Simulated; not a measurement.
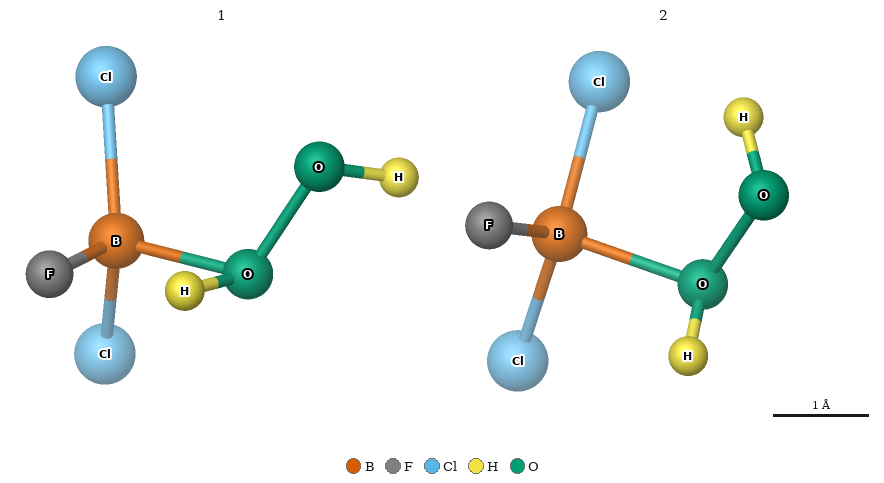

Two geometries of BH₂O₂Cl₂F (started from a transition state, displaced along its imaginary mode), drawn at one scale. One is the start of a relaxation, the other its converged end. The picture is a ball-and-stick view, seen from a free direction.

Level of theory: RKS PBE0-D4/def2-TZVP. Settings: force threshold 0.005 eV/Å; at most 200 steps.

Which geometry has the lower energy?

Answer. Structure 2 is the relaxed one. The atom that moves furthest after the best rigid fit is an H atom (1.22 Å). Largest moves by element: H 1.22 Å, Cl 0.60 Å, F 0.52 Å, O 0.36 Å, B 0.08 Å. Near-neighbour distances that change, for instance: H–O 0.921 → 0.973 Å, B–O 1.643 → 1.686 Å, B–Cl 1.789 → 1.819 Å, H–O 0.970 → 0.980 Å. Bond angles that change, for instance: B–O–H 76.0° → 107.1°, F–B–O 89.4° → 104.7°, Cl–B–O 112.4° → 101.5°. Groups turn about B–O by about 45°. After 21 geometry steps the energy has fallen by 97.2 kJ/mol. Largest force component: 4.4 eV/Å at the start, 0.0046 eV/Å at the end. Cost: 25 s on 8 threads of Intel Xeon 6975P-C (shared host).
